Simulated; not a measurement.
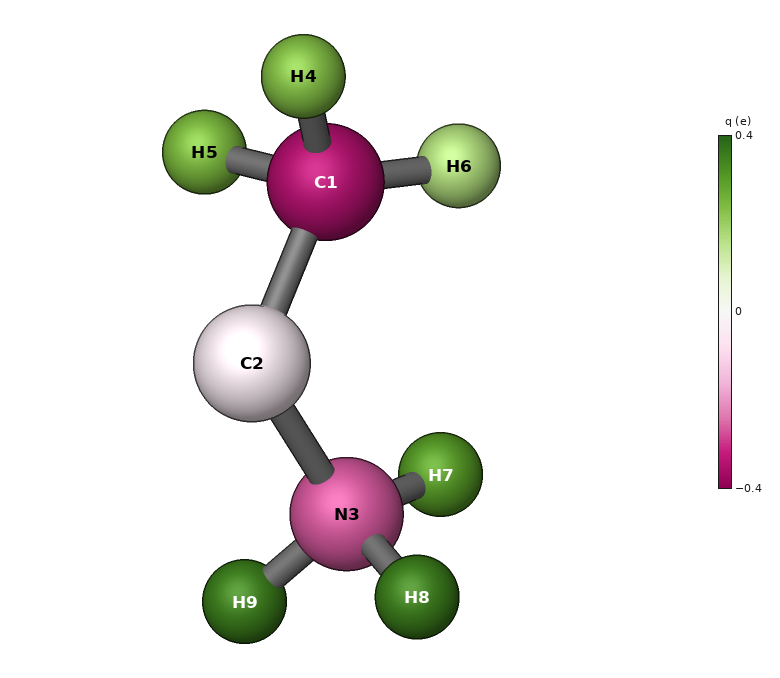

Atoms are coloured by their Mulliken charges. Charge +1, singlet. Computed geometry: PBE0-D4/def2-TZVP optimisation. No frequency run is at hand to confirm it as a minimum. Level of theory: RKS PBE0-D4/def2-TZVP.

Give the Mulliken charges atom by atom.

```csv
atom,value (e)
C1,−0.35
C2,−0.04
N3,−0.27
H4,0.23
H5,0.24
H6,0.17
H7,0.30
H8,0.35
H9,0.35
```

Mulliken values depend strongly on the basis set and can even reverse the polarity of a bond.

Time and hardware: the PBE0-D4/def2-TZVP run behind this (9 atoms in its input) needed 18 s of wall time on 2 threads of Arm Neoverse V1. The host was shared with other jobs. The program was a development build.
